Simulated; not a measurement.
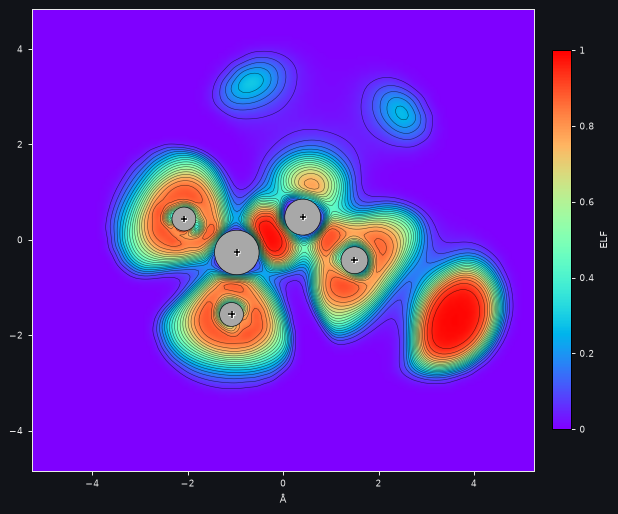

The ELF on a plane through atoms (crosses mark nuclei in the plane; grey discs cover the cores).

All numbers below come from RHF/def2-SVP.

Candidates:
A. CH6B2F2GeO
B. CH8N2OSeSi

> Which system is this?

Candidate A: CH6B2F2GeO on the plane of atoms C3, B5 and F6, which holds O, C, B and F. B–F (1.30 Å): the ELF peaks at about 0.85 between the atoms; a shared but strongly polarised pair. C–O (1.41 Å): the ELF peaks at about 0.90 between the atoms, as expected for a polar covalent bond.

Of two timed runs behind this, the shorter took 63 s of wall time and the longer 77 s, on 2 threads of Intel Xeon 6975P-C (Granite Rapids) or Intel Xeon Platinum 8259CL (Skylake/Cascade Lake). Shared hosts; development build.
